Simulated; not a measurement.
Consider CBFGa (charge +1).

Input file:

```
crystal:
  periodic: [false, false, false]
  atoms:
    - symbol: C
      position_ang: [-0.105759, -0.463773, -1.302811]
    - symbol: B
      position_ang: [-1.327599, -1.096193, -0.833860]
    - symbol: F
      position_ang: [-2.402273, -1.714897, -0.638643]
    - symbol: Ga
      position_ang: [0.631100, 0.410321, 0.128434]
basis:
  gaussian:
    orbitals: def2-TZVPD
total_charge: 1
hamiltonian:
  xc: {name: PBE0}
output: {forces: true, orbitals: {seedname: orbitals}}
```

Launched as:

```sh
dft run input.yaml --threads 1 --pin off --max-ram 2610MiB --events-out events.jsonl --progress --plain --runs-dir runs
```

Geometry: PBE0-D3(BJ)/def2-SVP.

The calculation used isolated molecule in a Gaussian basis; Kohn-Sham density functional theory, functional PBE0.

What can the converged electron density and electron localisation function tell about the bonding?

Answer. B–F (1.26 Å): ρ at the midpoint is about 2.7 e/Å³; the ELF peaks at about 0.85 between the atoms; a short, strongly polar bond.
C–B (1.45 Å): the density is about 1.6 e/Å³ at the midpoint; the ELF peaks at about 0.90 between the atoms, as expected for a covalent bond.
C–Ga (1.83 Å): ρ is about 0.8 e/Å³ halfway; the ELF peaks at about 0.65 in the valence shell of C, 0.7 Å from its nucleus, and is about 0.30 at the midpoint.

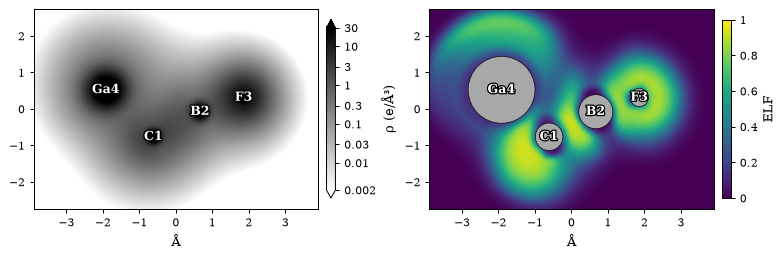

Computed electron density and electron localisation function on the molecular plane, in this order. Grey discs cover the atomic cores in the ELF map. 

Time and hardware: the run behind this (4 atoms in its input) took 14 s (wall time) on one thread of Arm Neoverse N1. The host was shared, and the program was a development build.
